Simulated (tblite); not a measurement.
Run report: C₆H₁₁NO, geometry relaxation

C₆H₁₁NO, computed with GFN2-xTB geometry optimisation, gas phase (tblite 0.8.0).

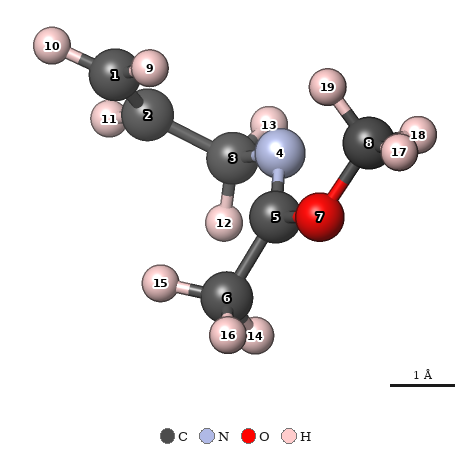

The structure as given in the input (ball-and-stick view, seen at a tilt; atoms are numbered from 1 in the order of the input). Bond lengths as drawn: C–C 1.34 to 1.51 Å, C–H 1.08 to 1.11 Å, C–N 1.30 to 1.45 Å and C–O 1.36 to 1.43 Å.

Input file
```
{"job": {"xc": "GFN2-xTB", "basis": "xTB", "kind": "relax"}, "charge": 0, "multiplicity": 1}
C     -2.339800     0.720700     0.524200
C     -2.277400    -0.028300    -0.588900
C     -1.046100    -0.299300    -1.416500
N      0.143200     0.345700    -0.893700
C      0.933600    -0.347700    -0.130500
C      0.779100    -1.777100     0.286500
O      2.077500     0.191200     0.369400
C      2.342800     1.562600     0.051500
H     -1.477800     1.243200     0.920700
H     -3.293500     0.846200     1.055700
H     -3.185800    -0.517300    -0.931100
H     -0.940000    -1.378400    -1.560900
H     -1.241000     0.116900    -2.409900
H      0.925600    -2.433300    -0.577100
H     -0.207500    -1.928300     0.729000
H      1.530400    -2.035100     1.055600
H      3.273900     1.850100     0.536200
H      2.456000     1.672800    -1.033800
H      1.537000     2.204600     0.434000
```

The first line tells a small driver script what to run in tblite; the rest is the geometry in Å.

Hardware: 1 CPU thread, shared host.

Run as:
```bash
OMP_NUM_THREADS=1 python <driver script> task.json out
```

The program's output
```
step      E/eV     max force
  0    -691.09171    2.143
  1    -691.15161    1.811
  2    -691.18810    0.281
  3    -691.19741    0.246
  4    -691.20742    0.220
  5    -691.21238    0.198
  6    -691.21748    0.208
  7    -691.21983    0.148
  8    -691.22115    0.083
  9    -691.22209    0.086
 10    -691.22301    0.106
 11    -691.22415    0.100
 12    -691.22524    0.079
 13    -691.22629    0.079
 14    -691.22740    0.083
 15    -691.22875    0.101
 16    -691.23015    0.111
 17    -691.23130    0.083
 18    -691.23214    0.095
 19    -691.23282    0.088
 20    -691.23345    0.055
 21    -691.23401    0.053
 22    -691.23449    0.055
 23    -691.23491    0.049
 24    -691.23528    0.040
 25    -691.23556    0.037
 26    -691.23556    0.038
 27    -691.23567    0.036
 28    -691.23587    0.036
 29    -691.23595    0.041
 30    -691.23608    0.046
 31    -691.23627    0.031
 32    -691.23637    0.025
 33    -691.23652    0.029
 34    -691.23664    0.035
 35    -691.23678    0.031
 36    -691.23694    0.031
 37    -691.23713    0.039
 38    -691.23731    0.040
 39    -691.23749    0.038
 40    -691.23770    0.043
 41    -691.23795    0.038
 42    -691.23823    0.043
 43    -691.23847    0.037
 44    -691.23869    0.038
 45    -691.23896    0.044
 46    -691.23934    0.049
 47    -691.23973    0.053
 48    -691.24006    0.045
 49    -691.24035    0.047
 50    -691.24066    0.051
 51    -691.24103    0.048
 52    -691.24136    0.038
 53    -691.24159    0.034
 54    -691.24178    0.035
 55    -691.24200    0.036
 56    -691.24226    0.044
 57    -691.24249    0.044
 58    -691.24271    0.044
 59    -691.24295    0.038
 60    -691.24323    0.044
 61    -691.24349    0.038
 62    -691.24366    0.025
 63    -691.24378    0.024
 64    -691.24388    0.027
 65    -691.24398    0.026
 66    -691.24405    0.018
 67    -691.24411    0.019
 68    -691.24417    0.019
 69    -691.24425    0.028
 70    -691.24435    0.036
 71    -691.24444    0.038
 72    -691.24455    0.037
 73    -691.24467    0.032
 74    -691.24480    0.030
 75    -691.24492    0.026
 76    -691.24504    0.027
 77    -691.24520    0.032
 78    -691.24543    0.037
 79    -691.24569    0.041
 80    -691.24595    0.037
 81    -691.24621    0.040
 82    -691.24647    0.040
 83    -691.24669    0.028
 84    -691.24685    0.023
 85    -691.24696    0.022
 86    -691.24705    0.021
 87    -691.24715    0.022
 88    -691.24723    0.022
 89    -691.24729    0.019
 90    -691.24733    0.016
 91    -691.24738    0.012
 92    -691.24742    0.014
 93    -691.24745    0.015
 94    -691.24749    0.020
 95    -691.24754    0.022
 96    -691.24761    0.033
 97    -691.24770    0.022
 98    -691.24779    0.024
 99    -691.24787    0.023
100    -691.24795    0.025
101    -691.24803    0.019
102    -691.24807    0.012
103    -691.24808    0.008
104    -691.24809    0.006
105    -691.24810    0.007
106    -691.24811    0.007
107    -691.24812    0.008
108    -691.24813    0.010
109    -691.24815    0.010
110    -691.24816    0.010
111    -691.24818    0.013
112    -691.24821    0.016
113    -691.24826    0.019
114    -691.24833    0.021
115    -691.24844    0.027
116    -691.24855    0.027
117    -691.24862    0.021
118    -691.24866    0.014
119    -691.24870    0.013
120    -691.24872    0.011
121    -691.24874    0.009
122    -691.24875    0.007
123    -691.24876    0.005
124    -691.24876    0.004
125    -691.24876    0.003
```

Trajectory as extended XYZ (Å, eV, eV/Å), 12 frames, from step=0 to step=125
```
19
Properties=species:S:1:pos:R:3:forces:R:3 step=0 energy=-691.09171
C    -2.3398    0.7207    0.5242   -0.3040  -0.5600  -0.7950
C    -2.2774   -0.0283   -0.5889   -0.0870   0.5580   1.2400
C    -1.0461   -0.2993   -1.4165   -0.1110   0.5060   0.2280
N     0.1432    0.3457   -0.8937    1.1150  -1.4570   1.1070
C     0.9336   -0.3477   -0.1305   -0.5480   1.4790  -1.0100
C     0.7791   -1.7771    0.2865    0.2950  -0.3500   0.5370
O     2.0775    0.1912    0.3694   -0.5290   0.3930  -0.3120
C     2.3428    1.5626    0.0515   -0.2120  -0.2760  -0.0160
H    -1.4778    1.2432    0.9207   -0.1980  -0.1730  -0.1120
H    -3.2935    0.8462    1.0557    0.6520  -0.0410  -0.3160
H    -3.1858   -0.5173   -0.9311    0.2050   0.0320  -0.0940
H    -0.9400   -1.3784   -1.5609    0.0550  -0.1630   0.1250
H    -1.2410    0.1169   -2.4099    0.1280   0.1980  -0.0780
H     0.9256   -2.4333   -0.5771   -0.1450   0.0610   0.1910
H    -0.2075   -1.9283    0.7290    0.0520  -0.0700  -0.2130
H     1.5304   -2.0351    1.0556   -0.2690   0.2340  -0.4660
H     3.2739    1.8501    0.5362    0.0280  -0.2530   0.0850
H     2.4560    1.6728   -1.0338   -0.2170   0.0700   0.1890
H     1.5370    2.2046    0.4340    0.0900  -0.1860  -0.2870
19
Properties=species:S:1:pos:R:3:forces:R:3 step=11 energy=-691.22415
C    -2.3365    0.7144    0.5179    0.0020  -0.0060  -0.0390
C    -2.2713   -0.0252   -0.5721    0.0330  -0.0530  -0.0300
C    -1.0415   -0.2773   -1.4010   -0.0300   0.0160  -0.0310
N     0.1556    0.3226   -0.8753   -0.0130  -0.0560   0.0310
C     0.9296   -0.3442   -0.1319   -0.0500   0.0170  -0.0600
C     0.7849   -1.7817    0.3016    0.0130  -0.0010   0.0310
O     2.0500    0.2048    0.3635   -0.0160  -0.0350   0.0370
C     2.3172    1.5538    0.0400    0.0070  -0.0030   0.0010
H    -1.4703    1.2218    0.9073    0.0070  -0.0130   0.0040
H    -3.2628    0.8512    1.0494    0.0200   0.0070   0.0280
H    -3.1531   -0.5255   -0.9557    0.0090   0.0420   0.0140
H    -0.9475   -1.3680   -1.5440    0.0120   0.0970  -0.0190
H    -1.2089    0.1700   -2.3896    0.0190   0.0120   0.0160
H     0.9144   -2.4416   -0.5565   -0.0120   0.0100   0.0470
H    -0.2042   -1.9424    0.7259    0.0250  -0.0220   0.0020
H     1.5451   -2.0048    1.0430    0.0160  -0.0170   0.0040
H     3.2531    1.7903    0.5410    0.0230   0.0560  -0.0010
H     2.4186    1.6843   -1.0384   -0.0290  -0.0280  -0.0310
H     1.5181    2.2067    0.3955   -0.0370  -0.0220  -0.0030
19
Properties=species:S:1:pos:R:3:forces:R:3 step=22 energy=-691.23449
C    -2.3149    0.7059    0.5150    0.0070   0.0140   0.0010
C    -2.2668   -0.0165   -0.5872    0.0290  -0.0320   0.0340
C    -1.0356   -0.2501   -1.4183    0.0170   0.0030   0.0010
N     0.1617    0.3149   -0.8596   -0.0100   0.0280  -0.0060
C     0.9226   -0.3573   -0.1097    0.0010  -0.0220  -0.0320
C     0.7909   -1.7932    0.3291    0.0020  -0.0250   0.0120
O     2.0395    0.1996    0.3905   -0.0400   0.0010  -0.0100
C     2.2859    1.5435    0.0300   -0.0040   0.0030  -0.0030
H    -1.4361    1.1968    0.8971    0.0080  -0.0050   0.0230
H    -3.2279    0.8465    1.0682    0.0030  -0.0100  -0.0060
H    -3.1558   -0.5015   -0.9716    0.0210   0.0180  -0.0170
H    -0.9394   -1.3308   -1.6047   -0.0320  -0.0110  -0.0170
H    -1.1886    0.2427   -2.3869    0.0140  -0.0050  -0.0050
H     0.9107   -2.4591   -0.5241   -0.0030   0.0110  -0.0240
H    -0.1871   -1.9698    0.7698   -0.0140   0.0230   0.0190
H     1.5696   -2.0040    1.0544    0.0010  -0.0320   0.0340
H     3.2221    1.8178    0.5108    0.0030   0.0200   0.0080
H     2.3675    1.6391   -1.0541   -0.0030   0.0010  -0.0140
H     1.4717    2.1847    0.3723   -0.0010   0.0190   0.0030
19
Properties=species:S:1:pos:R:3:forces:R:3 step=34 energy=-691.23664
C    -2.3031    0.7014    0.5200    0.0060  -0.0040   0.0040
C    -2.2548   -0.0149   -0.5864   -0.0010  -0.0040   0.0110
C    -1.0300   -0.2495   -1.4251    0.0020  -0.0090  -0.0030
N     0.1682    0.3092   -0.8668   -0.0020   0.0010  -0.0250
C     0.9239   -0.3614   -0.1109    0.0200   0.0020   0.0290
C     0.7874   -1.7963    0.3349   -0.0060   0.0100  -0.0050
O     2.0330    0.2049    0.3954    0.0170   0.0000   0.0050
C     2.2781    1.5482    0.0271   -0.0050  -0.0060   0.0030
H    -1.4265    1.1844    0.9168    0.0220  -0.0050  -0.0080
H    -3.2185    0.8420    1.0687   -0.0090  -0.0190   0.0010
H    -3.1445   -0.4925   -0.9768   -0.0150   0.0200  -0.0050
H    -0.9461   -1.3302   -1.6189    0.0080  -0.0120  -0.0010
H    -1.1837    0.2474   -2.3916   -0.0010   0.0070   0.0000
H     0.8982   -2.4615   -0.5202   -0.0110   0.0010  -0.0070
H    -0.1919   -1.9609    0.7786   -0.0050   0.0110   0.0040
H     1.5637   -2.0190    1.0605   -0.0060   0.0150  -0.0010
H     3.2138    1.8278    0.5075   -0.0130  -0.0020  -0.0100
H     2.3585    1.6373   -1.0583    0.0020  -0.0010   0.0110
H     1.4645    2.1928    0.3662   -0.0020  -0.0050  -0.0030
19
Properties=species:S:1:pos:R:3:forces:R:3 step=45 energy=-691.23896
C    -2.2705    0.6721    0.5342   -0.0090   0.0010   0.0020
C    -2.2347   -0.0158   -0.5903   -0.0120   0.0090  -0.0020
C    -1.0183   -0.2580   -1.4382    0.0020   0.0150  -0.0130
N     0.1831    0.3068   -0.8934    0.0170  -0.0060   0.0130
C     0.9277   -0.3549   -0.1174   -0.0280   0.0030   0.0120
C     0.7639   -1.7816    0.3427   -0.0030   0.0030  -0.0020
O     2.0319    0.2127    0.3965    0.0090  -0.0400   0.0080
C     2.2711    1.5558    0.0257   -0.0130  -0.0160   0.0020
H    -1.3907    1.1324    0.9498    0.0350  -0.0240  -0.0100
H    -3.1883    0.8117    1.0784   -0.0160   0.0040   0.0280
H    -3.1390   -0.4539   -0.9925   -0.0080  -0.0210  -0.0150
H    -0.9353   -1.3407   -1.6253   -0.0020   0.0140  -0.0020
H    -1.1826    0.2330   -2.4052    0.0060   0.0050  -0.0200
H     0.8467   -2.4538   -0.5107    0.0060  -0.0050   0.0180
H    -0.2181   -1.9153    0.7930    0.0240   0.0020   0.0140
H     1.5395   -2.0195    1.0643   -0.0140   0.0150  -0.0100
H     3.2010    1.8465    0.5089    0.0090  -0.0080  -0.0020
H     2.3529    1.6396   -1.0588    0.0170   0.0180  -0.0230
H     1.4498    2.1920    0.3589   -0.0200   0.0320   0.0020
19
Properties=species:S:1:pos:R:3:forces:R:3 step=56 energy=-691.24226
C    -2.2288    0.6175    0.5497    0.0010   0.0060   0.0010
C    -2.2243   -0.0110   -0.6097    0.0020  -0.0060   0.0080
C    -1.0113   -0.2514   -1.4644    0.0020   0.0050  -0.0020
N     0.1924    0.3105   -0.9222    0.0160  -0.0230   0.0130
C     0.9197   -0.3457   -0.1249   -0.0430  -0.0060   0.0040
C     0.7302   -1.7593    0.3648    0.0100   0.0010   0.0040
O     2.0237    0.2200    0.3914   -0.0190  -0.0260  -0.0030
C     2.2614    1.5632    0.0194    0.0000  -0.0120   0.0030
H    -1.3231    1.0205    0.9704    0.0040   0.0060   0.0180
H    -3.1309    0.7653    1.1179   -0.0100  -0.0130  -0.0050
H    -3.1394   -0.4087   -1.0292   -0.0090   0.0070  -0.0090
H    -0.9291   -1.3357   -1.6419   -0.0080   0.0100  -0.0370
H    -1.1727    0.2358   -2.4337   -0.0140  -0.0060  -0.0010
H     0.7779   -2.4529   -0.4744    0.0120   0.0110   0.0240
H    -0.2444   -1.8616    0.8401    0.0340   0.0150  -0.0040
H     1.5155   -1.9974    1.0756   -0.0100  -0.0060  -0.0060
H     3.1836    1.8555    0.5156    0.0140   0.0170   0.0010
H     2.3585    1.6487   -1.0642    0.0130  -0.0040  -0.0080
H     1.4314    2.1958    0.3403    0.0040   0.0230  -0.0010
19
Properties=species:S:1:pos:R:3:forces:R:3 step=68 energy=-691.24417
C    -2.2107    0.5834    0.5594    0.0000  -0.0010   0.0040
C    -2.2186   -0.0108   -0.6182    0.0000  -0.0060  -0.0010
C    -1.0126   -0.2464   -1.4861   -0.0080   0.0040   0.0120
N     0.1968    0.3026   -0.9433   -0.0140   0.0120  -0.0040
C     0.9107   -0.3428   -0.1262    0.0080   0.0010   0.0050
C     0.7200   -1.7478    0.3853   -0.0050  -0.0010   0.0020
O     2.0096    0.2283    0.3963    0.0070   0.0000  -0.0030
C     2.2619    1.5666    0.0144    0.0000  -0.0090  -0.0030
H    -1.2990    0.9589    0.9934   -0.0060  -0.0030   0.0080
H    -3.1106    0.7279    1.1329    0.0020  -0.0090  -0.0140
H    -3.1438   -0.3749   -1.0470    0.0110  -0.0040  -0.0050
H    -0.9387   -1.3281   -1.6856    0.0040   0.0120   0.0050
H    -1.1818    0.2559   -2.4468    0.0090   0.0020   0.0120
H     0.7522   -2.4536   -0.4428   -0.0010  -0.0040  -0.0130
H    -0.2470   -1.8357    0.8753   -0.0180   0.0020   0.0040
H     1.5113   -1.9835    1.0897    0.0090   0.0090   0.0040
H     3.1810    1.8573    0.5197   -0.0140   0.0020  -0.0080
H     2.3758    1.6413   -1.0688    0.0020  -0.0070   0.0070
H     1.4337    2.2106    0.3191    0.0140  -0.0010  -0.0120
19
Properties=species:S:1:pos:R:3:forces:R:3 step=79 energy=-691.24569
C    -2.2143    0.5458    0.5741   -0.0080  -0.0150  -0.0080
C    -2.2128   -0.0147   -0.6201   -0.0160  -0.0070  -0.0040
C    -1.0061   -0.2283   -1.4903   -0.0150   0.0040  -0.0030
N     0.2003    0.3160   -0.9402    0.0010   0.0140  -0.0200
C     0.9044   -0.3325   -0.1177    0.0340   0.0030  -0.0110
C     0.7042   -1.7331    0.3995    0.0040   0.0010   0.0170
O     2.0068    0.2338    0.4023    0.0270  -0.0130   0.0160
C     2.2740    1.5617   -0.0045   -0.0020  -0.0190   0.0060
H    -1.3074    0.9036    1.0331   -0.0180   0.0030  -0.0080
H    -3.1236    0.6758    1.1360    0.0130  -0.0040   0.0120
H    -3.1349   -0.3633   -1.0669   -0.0170  -0.0020  -0.0010
H    -0.9251   -1.3050   -1.7120   -0.0010   0.0050   0.0140
H    -1.1776    0.2918   -2.4406   -0.0010   0.0050  -0.0070
H     0.7283   -2.4467   -0.4224   -0.0010   0.0160  -0.0150
H    -0.2597   -1.8128    0.8966   -0.0260   0.0030   0.0000
H     1.4994   -1.9634    1.1004    0.0170  -0.0270   0.0250
H     3.1852    1.8595    0.5107   -0.0150   0.0030  -0.0100
H     2.4074    1.6077   -1.0872    0.0040   0.0120   0.0110
H     1.4417    2.2133    0.2698    0.0200   0.0200  -0.0150
19
Properties=species:S:1:pos:R:3:forces:R:3 step=90 energy=-691.24733
C    -2.2311    0.5000    0.5871    0.0010  -0.0020   0.0000
C    -2.2178   -0.0210   -0.6244    0.0040  -0.0090  -0.0020
C    -1.0025   -0.2052   -1.4899    0.0100   0.0000  -0.0030
N     0.2049    0.3302   -0.9311    0.0010   0.0090   0.0060
C     0.9051   -0.3197   -0.1054   -0.0040   0.0000  -0.0060
C     0.6896   -1.7165    0.4186    0.0000   0.0070  -0.0020
O     2.0140    0.2411    0.4072   -0.0090  -0.0030   0.0020
C     2.2969    1.5571   -0.0273    0.0010  -0.0050   0.0040
H    -1.3296    0.8499    1.0618    0.0010   0.0020   0.0030
H    -3.1428    0.6064    1.1497   -0.0020   0.0000   0.0020
H    -3.1346   -0.3588   -1.0903   -0.0060  -0.0060   0.0030
H    -0.9135   -1.2767   -1.7319   -0.0080  -0.0050   0.0000
H    -1.1713    0.3336   -2.4304   -0.0060  -0.0060  -0.0040
H     0.7059   -2.4272   -0.4068   -0.0030   0.0060   0.0100
H    -0.2781   -1.7839    0.9118    0.0020   0.0010  -0.0100
H     1.4798   -1.9615    1.1217   -0.0050   0.0070  -0.0050
H     3.1972    1.8655    0.4996    0.0060  -0.0050  -0.0050
H     2.4542    1.5734   -1.1076    0.0110   0.0100   0.0060
H     1.4639    2.2227    0.2082    0.0060   0.0000   0.0000
19
Properties=species:S:1:pos:R:3:forces:R:3 step=102 energy=-691.24807
C    -2.2401    0.4800    0.5928    0.0010   0.0010  -0.0010
C    -2.2217   -0.0330   -0.6223    0.0050  -0.0080   0.0070
C    -1.0059   -0.2009   -1.4907    0.0040   0.0040   0.0000
N     0.2003    0.3434   -0.9350    0.0030  -0.0040   0.0070
C     0.8994   -0.3061   -0.1077   -0.0010  -0.0060  -0.0010
C     0.6776   -1.7007    0.4193   -0.0010  -0.0010   0.0000
O     2.0127    0.2452    0.4049   -0.0040   0.0010   0.0000
C     2.3190    1.5550   -0.0314   -0.0010   0.0030   0.0000
H    -1.3432    0.8371    1.0709    0.0020   0.0030  -0.0050
H    -3.1533    0.5732    1.1554    0.0020  -0.0020   0.0010
H    -3.1363   -0.3792   -1.0872    0.0060   0.0000  -0.0030
H    -0.9084   -1.2711   -1.7356    0.0010   0.0030   0.0010
H    -1.1820    0.3372   -2.4299   -0.0080   0.0040  -0.0030
H     0.7003   -2.4141   -0.4034    0.0010   0.0020   0.0050
H    -0.2944   -1.7666    0.9040    0.0020   0.0020  -0.0040
H     1.4626   -1.9430    1.1290   -0.0080   0.0000   0.0000
H     3.2175    1.8523    0.5050    0.0020  -0.0040   0.0000
H     2.4926    1.5666   -1.1092   -0.0020   0.0010  -0.0020
H     1.4937    2.2339    0.1918   -0.0040   0.0020  -0.0010
19
Properties=species:S:1:pos:R:3:forces:R:3 step=113 energy=-691.24826
C    -2.2388    0.4780    0.5940    0.0000   0.0040  -0.0130
C    -2.2196   -0.0388   -0.6194    0.0030  -0.0170   0.0090
C    -1.0051   -0.1987   -1.4911   -0.0080   0.0030  -0.0040
N     0.2013    0.3455   -0.9363   -0.0070   0.0020   0.0000
C     0.8983   -0.3048   -0.1081    0.0100   0.0000  -0.0010
C     0.6733   -1.6985    0.4193   -0.0050   0.0010   0.0000
O     2.0110    0.2459    0.4058    0.0110  -0.0020   0.0020
C     2.3215    1.5543   -0.0319   -0.0010   0.0000  -0.0020
H    -1.3424    0.8459    1.0658   -0.0120  -0.0040   0.0010
H    -3.1514    0.5651    1.1588    0.0120   0.0020   0.0020
H    -3.1313   -0.3945   -1.0832    0.0030   0.0020   0.0130
H    -0.9042   -1.2673   -1.7420   -0.0040   0.0090  -0.0030
H    -1.1891    0.3446   -2.4258    0.0120   0.0010  -0.0130
H     0.7027   -2.4142   -0.4010    0.0020   0.0020  -0.0060
H    -0.3029   -1.7625    0.8950   -0.0070  -0.0030   0.0060
H     1.4518   -1.9402    1.1360   -0.0020   0.0040   0.0050
H     3.2219    1.8471    0.5039   -0.0040   0.0050   0.0000
H     2.4945    1.5657   -1.1097   -0.0010  -0.0070  -0.0030
H     1.4987    2.2366    0.1906   -0.0010   0.0010   0.0070
19
Properties=species:S:1:pos:R:3:forces:R:3 step=125 energy=-691.24876
C    -2.2295    0.4679    0.5963   -0.0010   0.0020  -0.0010
C    -2.2109   -0.0592   -0.6127    0.0020  -0.0010  -0.0020
C    -1.0029   -0.1885   -1.4984    0.0030   0.0000  -0.0010
N     0.2049    0.3524   -0.9420    0.0010   0.0010  -0.0010
C     0.8942   -0.2992   -0.1079   -0.0020   0.0010   0.0010
C     0.6547   -1.6885    0.4240    0.0000  -0.0010   0.0010
O     2.0091    0.2454    0.4077   -0.0010   0.0000  -0.0020
C     2.3281    1.5502   -0.0351    0.0000   0.0000   0.0000
H    -1.3380    0.8627    1.0546    0.0000   0.0010   0.0020
H    -3.1361    0.5351    1.1730    0.0000  -0.0020   0.0010
H    -3.1186   -0.4427   -1.0612   -0.0010   0.0010   0.0000
H    -0.8938   -1.2496   -1.7744   -0.0010   0.0000   0.0010
H    -1.1970    0.3733   -2.4205    0.0000   0.0000   0.0010
H     0.7060   -2.4089   -0.3912    0.0010  -0.0010  -0.0010
H    -0.3339   -1.7497    0.8741   -0.0020   0.0000   0.0010
H     1.4138   -1.9253    1.1628    0.0020   0.0000   0.0000
H     3.2319    1.8392    0.4969    0.0010  -0.0010   0.0000
H     2.4973    1.5557   -1.1137   -0.0010   0.0000   0.0010
H     1.5110    2.2390    0.1885    0.0000  -0.0010   0.0000
```

Summary

```json
{"quantity": "outcome", "value": "converged"}
{"quantity": "total energy", "value": "−691.2488 eV"}
{"quantity": "wall time", "value": "0.76 s"}
{"quantity": "peak memory", "value": "0.19 GiB"}
```

Hardware: one thread of Arm Neoverse V1. The machine was shared with other jobs.
